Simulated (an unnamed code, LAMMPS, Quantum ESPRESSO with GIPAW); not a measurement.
# Melt-quench, DFT and GIPAW on a model amorphous hafnia, part 3 of 3

LAMMPS, the unnamed code and Quantum ESPRESSO with GIPAW; PBE.

So far. Step 3 (Electric field gradients): The largest coupling is 3268.0 MHz, on Hf6 (Hf[6]).

**5. Shieldings**

Level of this step: DFT, PBE, plane-wave PAW (pslibrary 1.0.0 recipes), scalar-relativistic, GIPAW shieldings (Quantum ESPRESSO with GIPAW).

A weak, long-wave magnetic field induces currents, and the field that they make at each nucleus is its shielding.

nmr.in reads:

```
&inputgipaw
  job = 'nmr'
  prefix = 'x'
  tmp_dir = './tmp/'
  restart_mode = 'from_scratch'
  verbosity = 'low'
  q_gipaw = 0.01
  spline_ps = .true.
  conv_threshold = 1.0d-12
  use_nmr_macroscopic_shape = .false.
  pawproj(1) = .true.
  pawproj(2) = .true.
/
```

Launch:

```
mpirun -np 4 gipaw.x -in nmr.in > nmr.out
```

Log:

```text
[banner, memory and clock lines left out]
[a note of our patched build left out]

     Parallelizing q-star over 1 images

     IMPORTANT: XC functional enforced from input :
     Exchange-correlation= PBE
                           (   1   4   3   4   0   0   0)
     Any further DFT definition will be discarded
     Please, verify this is what you really want

[...]
projs nearly linearly dependent: l=0  n1,n2= 1, 2  s=  0.99147778
[...]
alpha_pv=    122.0609 eV

     spline_ps is .false., expect some extrapolation errors

     q-space interpolation up to    60.00 Rydberg

     GIPAW job: nmr
     NMR macroscopic correction: no
[...]
Computing the magnetic susceptibility     isolve=0    ethr=  0.1000E-11
     Starting from scratch
     k-point #    1 of     4      pool #  1
[...]
End of magnetic susceptibility calculation

     f-sum rule (1st term):
          -250.8379         -0.0071         -0.0047
            -0.0101       -250.9867         -0.0002
            -0.0010          0.0002       -250.9535

     f-sum rule (2nd term):
            -4.5472          0.0001          0.0035
             0.0000         -4.5361         -0.0013
             0.0031         -0.0018         -4.5604

     f-sum rule (should be  -255.5570):
          -255.3851         -0.0069         -0.0012
            -0.0101       -255.5228         -0.0015
             0.0022         -0.0016       -255.5139

[... susceptibilities left out ...]
     Contributions to the NMR chemical shifts: -------------------------------

     Macroscopic shape contribution in ppm:                    0.00
             0.0000          0.0000          0.0000
             0.0000          0.0000          0.0000
             0.0000          0.0000          0.0000

     Core contribution in ppm:

     Atom  1  Hf  pos: (  0.137525 -0.048144  1.349099)  core sigma:        8993.60
     Atom  2  Hf  pos: (  0.789075  0.537982  0.037347)  core sigma:        8993.60
     Atom  3  Hf  pos: (  0.861803  0.405072  0.831822)  core sigma:        8993.60
     Atom  4  Hf  pos: (  0.169697  0.922462  0.960094)  core sigma:        8993.60
     Atom  5  Hf  pos: (  0.638724  1.323073  0.998122)  core sigma:        8993.60
[...]
Atom 10  Hf  pos: (  0.208651  0.992396  0.181327)  core sigma:        8993.60
     Atom 11  O   pos: (  0.410029  0.103998  1.164704)  core sigma:         271.07
     Atom 12  O   pos: (  0.485841  1.043380  0.840654)  core sigma:         271.07
     Atom 13  O   pos: (  0.443800  0.674521  0.106408)  core sigma:         271.07
     Atom 14  O   pos: (  0.743307  1.300976  1.344529)  core sigma:         271.07
     Atom 15  O   pos: (  0.887844  0.780977  0.784966)  core sigma:         271.07
[...]
Atom 30  O   pos: (  0.641765  0.519525  1.121016)  core sigma:         271.07

     Bare contribution in ppm:

     Atom  1  Hf  pos: (  0.137525 -0.048144  1.349099)  bare sigma:          18.33
[...]
Atom  2  Hf  pos: (  0.789075  0.537982  0.037347)  bare sigma:          17.25
[...]
Atom  3  Hf  pos: (  0.861803  0.405072  0.831822)  bare sigma:          25.26
[...]
Atom  4  Hf  pos: (  0.169697  0.922462  0.960094)  bare sigma:          20.18
[...]
Atom  5  Hf  pos: (  0.638724  1.323073  0.998122)  bare sigma:          24.79
[...]
Atom 10  Hf  pos: (  0.208651  0.992396  0.181327)  bare sigma:          23.64
[...]
Atom 11  O   pos: (  0.410029  0.103998  1.164704)  bare sigma:         -32.69
[...]
Atom 12  O   pos: (  0.485841  1.043380  0.840654)  bare sigma:         -42.64
[...]
Atom 13  O   pos: (  0.443800  0.674521  0.106408)  bare sigma:         -21.80
[...]
Atom  6  Hf  pos: (  0.639358  0.865787  0.555493)  Total sigma:        4628.69
[...]
Hf      6    anisotropy:    485.17    eta:    0.4749
[...]
Atom  7  Hf  pos: (  0.309145  0.438154  1.197253)  Total sigma:        4718.74
[...]
Hf      7    anisotropy:    668.46    eta:    0.5879
[...]
Atom  8  Hf  pos: (  0.318970  0.464369  0.401290)  Total sigma:        4624.69
[...]
Hf      8    anisotropy:   1106.81    eta:    0.5390
[...]
Atom  9  Hf  pos: (  0.734223  1.434770  0.317874)  Total sigma:        4744.39
[...]
Hf      9    anisotropy:   -749.59    eta:    0.6874
[...]
Atom 10  Hf  pos: (  0.208651  0.992396  0.181327)  Total sigma:        4978.90
[...]
Hf     10    anisotropy:    528.66    eta:    0.3093
[...]
Atom 11  O   pos: (  0.410029  0.103998  1.164704)  Total sigma:         -99.52
[...]
O      11    anisotropy:    121.68    eta:    0.2168
[...]
Atom 12  O   pos: (  0.485841  1.043380  0.840654)  Total sigma:        -132.80
[...]
O      12    anisotropy:   -163.01    eta:    0.8864
[...]
Atom 13  O   pos: (  0.443800  0.674521  0.106408)  Total sigma:         -59.80
[...]
O      13    anisotropy:    -78.09    eta:    0.9216
[...]
Atom 14  O   pos: (  0.743307  1.300976  1.344529)  Total sigma:        -186.40
[...]
O      14    anisotropy:   -118.29    eta:    0.2962
[...]
Atom 15  O   pos: (  0.887844  0.780977  0.784966)  Total sigma:        -150.50
[...]
O      15    anisotropy:    182.63    eta:    0.9146
[...]
Atom 16  O   pos: (  0.113033  0.371125  0.103806)  Total sigma:         -20.18
[...]
O      16    anisotropy:   -116.55    eta:    0.7096
[...]
Atom 17  O   pos: (  0.209504  0.565849  0.891643)  Total sigma:        -151.42
[...]
O      17    anisotropy:    127.81    eta:    0.8233
[...]
Atom 18  O   pos: ( -0.024445  1.220188  0.971337)  Total sigma:        -132.36
[...]
O      18    anisotropy:    161.83    eta:    0.7985
[...]
Atom 19  O   pos: (  0.659718  1.486396  0.682131)  Total sigma:        -135.03
[...]
O      19    anisotropy:   -231.97    eta:    0.7174
[...]
Atom 20  O   pos: (  0.047721  1.309127  0.225887)  Total sigma:        -147.46
[...]
O      20    anisotropy:    208.38    eta:    0.4168
[...]
Atom 21  O   pos: (  0.284172  0.807486  0.485239)  Total sigma:        -160.95
[...]
O      21    anisotropy:    135.53    eta:    0.6467
[...]
Atom 22  O   pos: (  0.879272  0.783715  0.284031)  Total sigma:        -153.76
[...]
O      22    anisotropy:    158.40    eta:    0.2569
[...]
Atom 23  O   pos: (  1.033843  0.265868  0.548473)  Total sigma:        -149.13
[...]
O      23    anisotropy:    198.59    eta:    0.9627
[...]
Atom 24  O   pos: (  0.078524  0.726702  1.278019)  Total sigma:         -56.04
[...]
O      24    anisotropy:   -177.68    eta:    0.5054
[...]
Atom 25  O   pos: (  0.304376  1.090687  1.264956)  Total sigma:        -133.50
[...]
O      25    anisotropy:    123.06    eta:    0.4203
[...]
Atom 26  O   pos: (  0.603170  0.284130  0.249649)  Total sigma:        -156.08
[...]
O      26    anisotropy:    139.05    eta:    0.5008
[...]
Atom 27  O   pos: (  0.945300  0.212395  1.136633)  Total sigma:         -10.42
[...]
O      27    anisotropy:     92.92    eta:    0.9161
[...]
Atom 28  O   pos: (  0.536362  1.146734  0.340398)  Total sigma:        -146.03
[...]
O      28    anisotropy:    244.82    eta:    0.4637
[...]
Atom 29  O   pos: (  0.590644  0.519452  0.619602)  Total sigma:        -171.80
[...]
O      29    anisotropy:    127.32    eta:    0.5012
[...]
Atom 30  O   pos: (  0.641765  0.519525  1.121016)  Total sigma:        -180.57
[...]
O      30    anisotropy:    193.94    eta:    0.5453
[...]
```

This build of gipaw.x prints that it isn't audited and that its numbers are no references by themselves.

The f-sum rule, a check on cutoff and mesh, is missed by at most 0.17 electrons on its diagonal, or 0.006 an atom.

**6. NMR parameters atom by atom**

To read the numbers as a spectroscopist would, each atom is sorted by its first and second neighbours.

The shieldings hold no macroscopic shape term. Neighbours count within bond cut-offs, each next neighbour once, also across a shared edge; Qn counts bridges to any network cation, and angles are those at anions between two network cations; modifiers count anions within a fixed reach (Li 2.6, Na and Ca 3.0, Sr 3.2, Ba 3.4, K 3.45 Å to O), and bonds to H stay out of an anion's mean; (×n) marks like atoms. Qn is a tetrahedron with n bridging anions; a number in brackets is a coordination number. C_Q is for 17O and 177Hf.

| atom | surroundings | further | mean bond (Å) | σ_iso (ppm) | span (ppm) | C_Q (MHz) | η_Q |
| --- | --- | --- | --- | --- | --- | --- | --- |
| Hf1 | Hf[7] | next 9 Hf (an anion bridges three) (a shared edge) | 2.164 | 4743 | 973 | -2497.6 | 0.50 |
| Hf2 | Hf[7] | next 12 Hf (an anion bridges three) (a shared edge) | 2.208 | 4893 | 993 | 1196.0 | 0.52 |
| Hf3 | Hf[7] | next 10 Hf (an anion bridges three) (a shared edge) | 2.161 | 4980 | 850 | 693.7 | 0.91 |
| Hf4 | Hf[6] | next 9 Hf (an anion bridges three) (a shared edge) | 2.116 | 4774 | 983 | 2598.5 | 0.91 |
| Hf5 | Hf[6] | next 11 Hf (an anion bridges three) (a shared edge) | 2.136 | 4955 | 569 | 2128.7 | 0.52 |
| Hf6 | Hf[6] | next 9 Hf (an anion bridges three) (a shared edge) | 2.109 | 4629 | 562 | -3268.0 | 0.69 |
| Hf7 | Hf[7] | next 10 Hf (an anion bridges three) (a shared edge) | 2.152 | 4719 | 799 | 1138.5 | 0.24 |
| Hf8 | Hf[6] | next 10 Hf (an anion bridges three) (a shared edge) | 2.110 | 4625 | 1306 | -2649.2 | 0.90 |
| Hf9 | Hf[6] | next 10 Hf (an anion bridges three) (a shared edge) | 2.141 | 4744 | 921 | -1220.3 | 0.41 |
| Hf10 | Hf[7] | next 10 Hf (an anion bridges three) (a shared edge) | 2.196 | 4979 | 583 | -2030.2 | 0.08 |
| O11 | O on 3 (HfHfHf) | - | 2.069 | -99.5 | 130.5 | -1.35 | 0.50 |
| O12 | O on 3 (HfHfHf) | - | 2.096 | -132.8 | 211.2 | 2.01 | 0.41 |
| O13 | O on 4 (HfHfHfHf) | - | 2.235 | -59.8 | 102.1 | -1.18 | 0.42 |
| O14 | O on 3 (HfHfHf) | - | 2.105 | -186.4 | 130.0 | -2.17 | 0.98 |
| O15 | O on 3 (HfHfHf) | - | 2.087 | -150.5 | 238.3 | 1.88 | 0.24 |
| O16 | O on 4 (HfHfHfHf) | - | 2.220 | -20.2 | 144.1 | -1.77 | 0.58 |
| O17 | O on 3 (HfHfHf) | - | 2.094 | -151.4 | 162.9 | -1.46 | 0.50 |
| O18 | O on 3 (HfHfHf) | - | 2.095 | -132.4 | 204.9 | 1.28 | 0.88 |
| O19 | O on 3 (HfHfHf) | - | 2.154 | -135.0 | 287.4 | 2.07 | 0.47 |
| O20 | O on 3 (HfHfHf) | - | 2.130 | -147.5 | 237.3 | 2.14 | 0.30 |
| O21 | O on 3 (HfHfHf) | - | 2.099 | -161.0 | 164.8 | 1.42 | 0.26 |
| O22 | O on 3 (HfHfHf) | - | 2.141 | -153.8 | 172.0 | 2.46 | 0.12 |
| O23 | O on 3 (HfHfHf) | - | 2.122 | -149.1 | 262.3 | 1.29 | 0.20 |
| O24 | O on 4 (HfHfHfHf) | - | 2.212 | -56.0 | 207.6 | -1.42 | 0.00 |
| O25 | O on 3 (HfHfHf) | - | 2.124 | -133.5 | 140.3 | -0.88 | 0.89 |
| O26 | O on 3 (HfHfHf) | - | 2.136 | -156.1 | 162.3 | 2.78 | 0.40 |
| O27 | O on 5 (HfHfHfHfHf) | - | 2.361 | -10.4 | 121.3 | -1.48 | 0.90 |
| O28 | O on 3 (HfHfHf) | - | 2.155 | -146.0 | 282.7 | 2.65 | 0.77 |
| O29 | O on 3 (HfHfHf) | - | 2.072 | -171.8 | 148.6 | -2.18 | 0.92 |
| O30 | O on 3 (HfHfHf) | - | 2.107 | -180.6 | 229.2 | 1.43 | 0.21 |

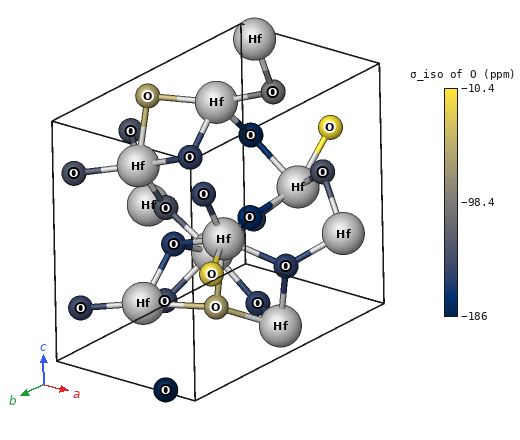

The O atoms coloured by σ_iso. Bonds to atoms that aren't drawn are left out.

Gathered by surroundings (P_Q = |C_Q| (1 + η²/3)^½):

| nucleus | surroundings | atoms | scale | mean (ppm) | range (ppm) | mean P_Q (MHz) |
| --- | --- | --- | --- | --- | --- | --- |
| 17O | O on 3 (HfHfHf) | 16 | σ_iso | -149.2 | -186.4 to -99.5 | 1.94 |
| 17O | O on 4 (HfHfHfHf) | 3 | σ_iso | -45.3 | -59.8 to -20.2 | 1.50 |
| 17O | O on 5 (HfHfHfHfHf) | 1 | σ_iso | -10.4 | - | 1.67 |
| 177Hf | Hf[6] | 5 | σ_iso | 4745 | 4625 to 4955 | 2583.44 |
| 177Hf | Hf[7] | 5 | σ_iso | 4863 | 4719 to 4980 | 1562.68 |

**7. Results**

```
non-bridging anions per network cation : 0.00
17O, O on 3 (HfHfHf)                   : 16 atoms, mean σ_iso -149.2 ppm, mean P_Q 1.94 MHz
17O, O on 4 (HfHfHfHf)                 : 3 atoms, mean σ_iso -45.3 ppm, mean P_Q 1.50 MHz
17O, O on 5 (HfHfHfHfHf)               : 1 atom, mean σ_iso -10.4 ppm, mean P_Q 1.67 MHz
177Hf, Hf with 6 neighbours            : 5 atoms, mean σ_iso 4745 ppm, mean P_Q 2583.44 MHz
177Hf, Hf with 7 neighbours            : 5 atoms, mean σ_iso 4863 ppm, mean P_Q 1562.68 MHz
```

The 30 atoms fall into 5 classes of surroundings; 17O covers σ_iso -186.4 to -10.4 ppm over O on 3 (HfHfHf), O on 4 (HfHfHfHf) and O on 5 (HfHfHfHfHf). The cell grew by 1.8 % in volume. A cell this small, quenched at 50 K/ps, samples local units but gives no reliable shares of them. The swapped cations sit on sites inherited from the quenched model, so the network has not adjusted to them beyond a local relaxation. In tests on four oxide crystals this set-up gave field gradients 4 to 9 % above those of a second PAW code at oxygen, and 6 % below at Al in corundum. Spin-orbit coupling is missing, which matters for the heavy atoms and their light neighbours. Semilocal functionals place the empty d states of Hf too low, which deshields neighbouring O and F too much. The k mesh (2×2×2, shifted) is coarse and was not converged for this cell.

[Banner, clock, file and message-heading lines were taken out of the pw.x and gipaw.x logs.]

[Logs are printed without paths, hosts, clocks, repeated set-up lines and the standing remarks that a program may print on its own settings, such as how far it seeks lower states.]

[Hosts, paths, dates, database ids (printed as entryN), source tags and the programs' standing remarks are cut or masked in the printed files.]

[Where a shifted k mesh is named, it is that of the shielding runs; field gradients and relaxations by the unnamed code can have run on the unshifted mesh.]

[This study's Quantum ESPRESSO runs used a patched development version (8.0dev).]
